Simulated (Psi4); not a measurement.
## Single-point calculation of GaCl2O (part 1 of 2)

- system: GaCl2O, multiplicity 2
- method: MP2/def2-TZVP, UHF (Psi4 1.11)

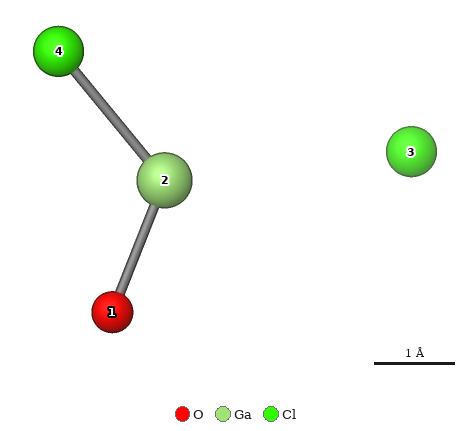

*The structure as given in the input (ball-and-stick view, seen on its broad side; atoms are numbered from 1 in the order of the input). Sticks mark near contacts.*

Key numbers:

```tsv
quantity	value
outcome	converged
total energy	−2917.903743 hartree
SCF energy	−2917.165358 hartree
MP2 energy	−2917.903743 hartree
correlation energy	−0.738385 hartree
basis functions	153
⟨S²⟩	1.342
hardware	1 thread of Intel Xeon @ 2.50GHz (Skylake/Cascade Lake), 176 GiB of memory available, shared host
wall time	37 s
peak memory	0.4 GiB
```

Remarks:

Further notes kept with the run: spin contaminated. ⟨S²⟩ is 1.34 against 0.75 for a pure state: the solution is spin-contaminated.

Input (calc.inp):
```
memory 1600 mb

molecule m {
  0 2
  O
  Ga 1 R2
  Cl 2 R3 1 A3
  Cl 2 R4 1 A4 3 D4

  R2 = 1.793584
  R3 = 3.1648
  A3 = 118.51074
  R4 = 2.109767
  A4 = 118.51853
  D4 = 179.99277
  symmetry c1
}

set {
  basis           def2-TZVP
  reference       uhf
  num_frozen_docc 20
}

set reference uhf
set stability_analysis follow
set max_attempts 5
energy("scf")
set stability_analysis none
set guess read
set guess_mix false

e, wfn = energy("mp2", return_wfn=True)
```

Launched with:
```bash
psi4 -n 1 calc.inp calc.out
```

What the program printed:
```
Psi4 1.11 release

   => Loading Basis Set <=

    Name: DEF2-TZVP
    Role: ORBITAL
    Keyword: BASIS

         ---------------------------------------------------------
                                   SCF
                              UHF Reference
                        1 Threads,   1525 MiB Core
         ---------------------------------------------------------

  ==> Geometry <==

    Molecular point group: c1
    Full point group: C1

    Geometry (in Angstrom), charge = 0, multiplicity = 2:

       Center              X                  Y                   Z               Mass
    ------------   -----------------  -----------------  -----------------  -----------------
         O           -0.000052822575     0.209378306576    -2.176907512629    15.994914619570
         GA          -0.000052822575     0.209378306576    -0.383323512629    68.925573500000
         CL          -0.000052822575    -2.571618974687     1.127309851761    34.968852682000
         CL           0.000181100128     2.063151963837     0.623969874231    34.968852682000

  Running in c1 symmetry.

  Rotational constants: A =      0.13437  B =      0.04190  C =      0.03194 [cm^-1]
  Rotational constants: A =   4028.30465  B =   1256.06336  C =    957.50445 [MHz]
  Nuclear repulsion =  364.366063554918071

  Charge       = 0
  Multiplicity = 2
  Electrons    = 73
  Nalpha       = 37
  Nbeta        = 36

  ==> Algorithm <==

  SCF Algorithm Type is DF.
  DIIS enabled.
  MOM disabled.
  Fractional occupation disabled.
  Guess Type is SAD.
  Energy threshold   = 1.00e-06
  Density threshold  = 1.00e-06
  Integral threshold = 1.00e-12

  ==> Primary Basis <==

  Basis Set: DEF2-TZVP
    Blend: DEF2-TZVP
    Number of shells: 53
    Number of basis functions: 153
    Number of Cartesian functions: 175
    Spherical Harmonics?: true
    Max angular momentum: 3

   => Loading Basis Set <=

    Name: (DEF2-TZVP AUX)
    Role: JKFIT
    Keyword: DF_BASIS_SCF

  ==> Integral Setup <==

  DFHelper Memory: AOs need 0.101 GiB; user supplied 1.118 GiB.
  SCF_SUBTYPE=INCORE selected. In-core MEM_DF algorithm will be used.
  Using in-core AOs.

  ==> MemDFJK: Density-Fitted J/K Matrices <==

    J tasked:                   Yes
    K tasked:                   Yes
    wK tasked:                   No
    Memory [MiB]:              1144
    Algorithm:                 Core
    Schwarz Cutoff:           1E-12
    Mask sparsity (%):      11.4657
    Fitting Condition:        1E-10

   => Auxiliary Basis Set <=

  Basis Set: (DEF2-TZVP AUX)
    Blend: DEF2-UNIVERSAL-JKFIT
    Number of shells: 161
    Number of basis functions: 599
    Number of Cartesian functions: 774
    Spherical Harmonics?: true
    Max angular momentum: 5

  Minimum eigenvalue in the overlap matrix is 7.5359996939E-03.
  Reciprocal condition number of the overlap matrix is 1.8066333487E-03.
    Using symmetric orthogonalization.

  ==> Pre-Iterations <==

  SCF Guess: Superposition of Atomic Densities via on-the-fly atomic UHF (no occupation information).

   -------------------------
    Irrep   Nso     Nmo
   -------------------------
     A        153     153
   -------------------------
    Total     153     153
   -------------------------

  ==> Iterations <==

                           Total Energy        Delta E     RMS |[F,P]|

   @DF-UHF iter SAD: -2911.98717095190341   -2.91199e+03   0.00000e+00
   @DF-UHF iter   1: -2915.42229802320071   -3.43513e+00   1.91772e-02 DIIS/ADIIS
   @DF-UHF iter   2: -2913.94406273647564    1.47824e+00   2.73057e-02 DIIS/ADIIS
   @DF-UHF iter   3: -2917.05168227641798   -3.10762e+00   1.42814e-03 DIIS/ADIIS
   @DF-UHF iter   4: -2917.07972650388047   -2.80442e-02   8.30303e-04 DIIS/ADIIS
   @DF-UHF iter   5: -2917.08564686994805   -5.92037e-03   3.09926e-04 DIIS/ADIIS
   @DF-UHF iter   6: -2917.08732790647218   -1.68104e-03   1.38451e-04 DIIS/ADIIS
   @DF-UHF iter   7: -2917.08793267530382   -6.04769e-04   6.27444e-05 DIIS
   @DF-UHF iter   8: -2917.08825559829938   -3.22923e-04   4.21166e-05 DIIS
   @DF-UHF iter   9: -2917.08847268858881   -2.17090e-04   2.76155e-05 DIIS
   @DF-UHF iter  10: -2917.08854999670530   -7.73081e-05   2.79218e-05 DIIS
   @DF-UHF iter  11: -2917.08851648078553    3.35159e-05   2.57494e-05 DIIS
   @DF-UHF iter  12: -2917.08845379900595    6.26818e-05   1.77259e-05 DIIS
   @DF-UHF iter  13: -2917.08848501155171   -3.12125e-05   1.57624e-05 DIIS
   @DF-UHF iter  14: -2917.08852090050095   -3.58889e-05   1.46881e-05 DIIS
   @DF-UHF iter  15: -2917.08858641925508   -6.55188e-05   1.32308e-05 DIIS
   @DF-UHF iter  16: -2917.08864809404167   -6.16748e-05   1.21139e-05 DIIS
   @DF-UHF iter  17: -2917.08874395000839   -9.58560e-05   1.02250e-05 DIIS
   @DF-UHF iter  18: -2917.08884319932849   -9.92493e-05   8.35799e-06 DIIS
   @DF-UHF iter  19: -2917.08886968421211   -2.64849e-05   6.22747e-06 DIIS
   @DF-UHF iter  20: -2917.08890568182278   -3.59976e-05   5.38614e-06 DIIS
   @DF-UHF iter  21: -2917.08890692128534   -1.23946e-06   2.88897e-06 DIIS
   @DF-UHF iter  22: -2917.08891261310646   -5.69182e-06   4.88542e-06 DIIS
   @DF-UHF iter  23: -2917.08891275996530   -1.46859e-07   4.68309e-06 DIIS
   @DF-UHF iter  24: -2917.08891252471085    2.35254e-07   4.34142e-06 DIIS
   @DF-UHF iter  25: -2917.08891299408651   -4.69376e-07   2.47643e-06 DIIS
   @DF-UHF iter  26: -2917.08891337039449   -3.76308e-07   1.20465e-06 DIIS
   @DF-UHF iter  27: -2917.08891360823873   -2.37844e-07   1.03234e-06 DIIS
   @DF-UHF iter  28: -2917.08891381921239   -2.10974e-07   8.64854e-07 DIIS
  Energy and wave function converged.

    Negative totally symmetric eigenvalue detected: -0.123960
    Wavefunction unstable!
    Lowest UHF->UHF stability eigenvalues:
       A -0.123960

    Rotating orbitals by 0.5 * pi / 2 radians along unstable eigenvector.
    Running SCF again with the rotated orbitals.
   @DF-UHF iter  29: -2916.86861739462984   -2.91687e+03   2.42728e-03 DIIS/ADIIS
   @DF-UHF iter  30: -2917.09172217826472   -2.23105e-01   1.14422e-03 DIIS/ADIIS
   @DF-UHF iter  31: -2917.12216396073563   -3.04418e-02   5.77915e-04 DIIS/ADIIS
   @DF-UHF iter  32: -2917.13018402301805   -8.02006e-03   2.36877e-04 DIIS/ADIIS
   @DF-UHF iter  33: -2917.13306095791859   -2.87693e-03   1.66322e-04 DIIS/ADIIS
   @DF-UHF iter  34: -2917.13463226467775   -1.57131e-03   1.37835e-04 DIIS/ADIIS
   @DF-UHF iter  35: -2917.13664238215642   -2.01012e-03   1.22938e-04 DIIS/ADIIS
   @DF-UHF iter  36: -2917.13848939837180   -1.84702e-03   1.18765e-04 DIIS/ADIIS
   @DF-UHF iter  37: -2917.14156702845685   -3.07763e-03   1.14208e-04 DIIS/ADIIS
   @DF-UHF iter  38: -2917.14362247767531   -2.05545e-03   1.12682e-04 DIIS/ADIIS
[... 21 lines of further cycles ...]
   @DF-UHF iter  60: -2917.13630527843725    9.68794e-06   2.18412e-05 DIIS
   @DF-UHF iter  61: -2917.13632391473948   -1.86363e-05   2.24768e-05 DIIS
   @DF-UHF iter  62: -2917.13630061962840    2.32951e-05   2.24766e-05 DIIS
   @DF-UHF iter  63: -2917.13625735532787    4.32643e-05   2.09411e-05 DIIS
   @DF-UHF iter  64: -2917.13616773920148    8.96161e-05   1.82594e-05 DIIS
   @DF-UHF iter  65: -2917.13610821463453    5.95246e-05   1.50618e-05 DIIS
   @DF-UHF iter  66: -2917.13610751382203    7.00813e-07   7.49952e-06 DIIS
   @DF-UHF iter  67: -2917.13611275814947   -5.24433e-06   2.64119e-06 DIIS
   @DF-UHF iter  68: -2917.13611312338844   -3.65239e-07   1.08823e-06 DIIS
   @DF-UHF iter  69: -2917.13611323967871   -1.16290e-07   5.63486e-07 DIIS
    Negative totally symmetric eigenvalue detected: -0.026194
    Wavefunction unstable!
    Lowest UHF->UHF stability eigenvalues:
       A -0.026194

    Rotating orbitals by 0.5 * pi / 2 radians along unstable eigenvector.
    Running SCF again with the rotated orbitals.
   @DF-UHF iter  70: -2917.09453921301474   -2.91709e+03   2.04303e-03 DIIS/ADIIS
   @DF-UHF iter  71: -2917.15419875164116   -5.96595e-02   6.17929e-04 DIIS/ADIIS
   @DF-UHF iter  72: -2917.16205807685401   -7.85933e-03   2.35839e-04 DIIS/ADIIS
   @DF-UHF iter  73: -2917.16303086916605   -9.72792e-04   1.19057e-04 DIIS/ADIIS
   @DF-UHF iter  74: -2917.16344281479269   -4.11946e-04   6.72708e-05 DIIS
   @DF-UHF iter  75: -2917.16372236264215   -2.79548e-04   5.85380e-05 DIIS
   @DF-UHF iter  76: -2917.16420739890145   -4.85036e-04   4.91543e-05 DIIS
   @DF-UHF iter  77: -2917.16475367612520   -5.46277e-04   3.72998e-05 DIIS
   @DF-UHF iter  78: -2917.16524506723408   -4.91391e-04   2.10657e-05 DIIS
   @DF-UHF iter  79: -2917.16532130917221   -7.62419e-05   1.09215e-05 DIIS
   @DF-UHF iter  80: -2917.16534762690890   -2.63177e-05   5.01643e-06 DIIS
   @DF-UHF iter  81: -2917.16535104141076   -3.41450e-06   3.88222e-06 DIIS
   @DF-UHF iter  82: -2917.16535315417423   -2.11276e-06   3.22620e-06 DIIS
   @DF-UHF iter  83: -2917.16535566708399   -2.51291e-06   2.36207e-06 DIIS
   @DF-UHF iter  84: -2917.16535759161889   -1.92453e-06   1.52105e-06 DIIS
   @DF-UHF iter  85: -2917.16535824489301   -6.53274e-07   8.77887e-07 DIIS
    Wavefunction stable under totally symmetric rotations.
    Lowest totally symmetric eigenvalue: 0.009913
    Lowest UHF->UHF stability eigenvalues:
       A 0.009913

    Stability analysis over.

  ==> Post-Iterations <==

   @Spin Contamination Metric:   5.916010170E-01
   @S^2 Expected:                7.500000000E-01
   @S^2 Observed:                1.341601017E+00
   @S   Expected:                5.000000000E-01
   @S   Observed:                5.000000000E-01

    Orbital Energies [Eh]
    ---------------------

    Alpha Occupied:

       1A   -378.909632     2A   -104.859127     3A   -104.858162
       4A    -48.258510     5A    -42.588561     6A    -42.586055
       7A    -42.584668     8A    -20.638539     9A    -10.586876
      10A    -10.583286    11A     -8.064947    12A     -8.053001
      13A     -8.052644    14A     -8.051497    15A     -8.046051
      16A     -8.046021    17A     -6.487241    18A     -4.584684
      19A     -4.580956    20A     -4.578258    21A     -1.376759
      22A     -1.300324    23A     -1.295312    24A     -1.294072
      25A     -1.291621    26A     -1.265866    27A     -1.102018
      28A     -1.099463    29A     -0.660937    30A     -0.627681
      31A     -0.567239    32A     -0.546296    33A     -0.537002
      34A     -0.499822    35A     -0.496124    36A     -0.476740
      37A     -0.476190

    Alpha Virtual:

      38A     -0.015876    39A      0.051807    40A      0.136017
      41A      0.146017    42A      0.264866    43A      0.272887
      44A      0.278794    45A      0.302107    46A      0.304766
      47A      0.346852    48A      0.352325    49A      0.368447
      50A      0.457359    51A      0.494980    52A      0.503738
      53A      0.508704    54A      0.518124    55A      0.521909
      56A      0.544758    57A      0.592403    58A      0.595397
      59A      0.598622    60A      0.633259    61A      0.634871
      62A      0.642674    63A      0.653036    64A      0.664427
      65A      0.699785    66A      0.709430    67A      0.747128
      68A      0.793654    69A      0.808724    70A      0.891476
      71A      0.951453    72A      0.957402    73A      0.985181
      74A      0.989142    75A      1.072563    76A      1.079034
      77A      1.123468    78A      1.156214    79A      1.207832
      80A      1.216761    81A      1.292207    82A      1.322288
      83A      1.348238    84A      1.471267    85A      1.761349
      86A      1.774174    87A      2.069509    88A      2.084444
      89A      2.086689    90A      2.088207    91A      2.101464
      92A      2.102836    93A      2.107280    94A      2.137612
      95A      2.160457    96A      2.167564    97A      2.172191
      98A      2.238546    99A      2.255658   100A      2.345515
     101A      2.371409   102A      2.377491   103A      2.383937
     104A      2.385400   105A      2.387260   106A      2.387906
     107A      2.414125   108A      2.414132   109A      2.423304
     110A      2.425375   111A      2.459247   112A      2.495744
     113A      2.524150   114A      2.530999   115A      2.541885
     116A      2.550868   117A      2.552614   118A      2.567491
     119A      2.568475   120A      2.601980   121A      2.635860
     122A      2.747291   123A      2.866326   124A      3.051086
     125A      3.093504   126A      3.144632   127A      3.228981
     128A      3.623809   129A      3.643669   130A      3.774863
     131A      4.560700   132A      5.488955   133A      5.499295
     134A      5.510944   135A      5.538894   136A      5.591060
     137A      5.607786   138A      5.618259   139A      5.749946
     140A      6.667415   141A      6.676505   142A      6.939925
     143A      6.970199   144A      7.227765   145A     11.446360
     146A     11.447918   147A     11.450633   148A     11.475953
     149A     11.490200   150A     11.804765   151A     24.974886
     152A     25.592269   153A     44.827449

    Beta Occupied:

       1A   -378.911441     2A   -104.859225     3A   -104.849356
       4A    -48.259553     5A    -42.588594     6A    -42.587035
       7A    -42.584940     8A    -20.601704     9A    -10.587928
      10A    -10.574446    11A     -8.055983    12A     -8.053155
      13A     -8.053142    14A     -8.040768    15A     -8.040756
      16A     -8.025442    17A     -6.491578    18A     -4.586340
      19A     -4.583771    20A     -4.579620    21A     -1.314053
      22A     -1.300872    23A     -1.296510    24A     -1.295042
      25A     -1.290952    26A     -1.174080    27A     -1.108581
      28A     -1.009190    29A     -0.629901    30A     -0.544979
      31A     -0.521591    32A     -0.502586    33A     -0.496005
      34A     -0.460028    35A     -0.459736    36A     -0.381924

    Beta Virtual:

      37A     -0.042637    38A      0.027848    39A      0.044057
      40A      0.126470    41A      0.178426    42A      0.256735
      43A      0.267817    44A      0.267962    45A      0.286858
      46A      0.295635    47A      0.334062    48A      0.347533
      49A      0.371813    50A      0.462193    51A      0.492817
      52A      0.502916    53A      0.517736    54A      0.528196
      55A      0.553931    56A      0.560161    57A      0.601857
      58A      0.610490    59A      0.631819    60A      0.636158
      61A      0.653742    62A      0.679637    63A      0.682878
      64A      0.704459    65A      0.704844    66A      0.716360
      67A      0.762513    68A      0.812051    69A      0.830014
      70A      0.906397    71A      0.937775    72A      0.965574
      73A      0.970113    74A      0.973709    75A      1.068235
      76A      1.070387    77A      1.116232    78A      1.147867
      79A      1.206462    80A      1.215393    81A      1.286422
      82A      1.315361    83A      1.358127    84A      1.476454
      85A      1.834236    86A      1.846555    87A      2.081638
      88A      2.086895    89A      2.091887    90A      2.095146
      91A      2.118933    92A      2.121221    93A      2.131859
      94A      2.159865    95A      2.162643    96A      2.173259
      97A      2.186675    98A      2.245284    99A      2.272509
     100A      2.375149   101A      2.385638   102A      2.386687
     103A      2.403751   104A      2.404454   105A      2.411182
     106A      2.415062   107A      2.415063   108A      2.417672
     109A      2.429082   110A      2.429605   111A      2.464436
     112A      2.492929   113A      2.521927   114A      2.538747
     115A      2.550315   116A      2.554688   117A      2.565141
     118A      2.566291   119A      2.592359   120A      2.605411
     121A      2.648522   122A      2.744089   123A      2.874896
     124A      3.075807   125A      3.144536   126A      3.213767
     127A      3.257868   128A      3.638105   129A      3.645953
     130A      3.758627   131A      4.560821   132A      5.534597
     133A      5.559565   134A      5.563656   135A      5.578980
     136A      5.614516   137A      5.624473   138A      5.638938
     139A      5.768608   140A      6.762824   141A      6.771745
     142A      6.986406   143A      7.023641   144A      7.259051
     145A     11.450828   146A     11.455030   147A     11.475699
     148A     11.480342   149A     11.492603   150A     11.801933
     151A     24.986893   152A     25.590948   153A     44.847095

    Final Occupation by Irrep:
              A
    DOCC [    36 ]
    SOCC [     1 ]
    NA   [    37 ]
    NB   [    36 ]

  @DF-UHF Final Energy: -2917.16535824489301

   => Energetics <=
```
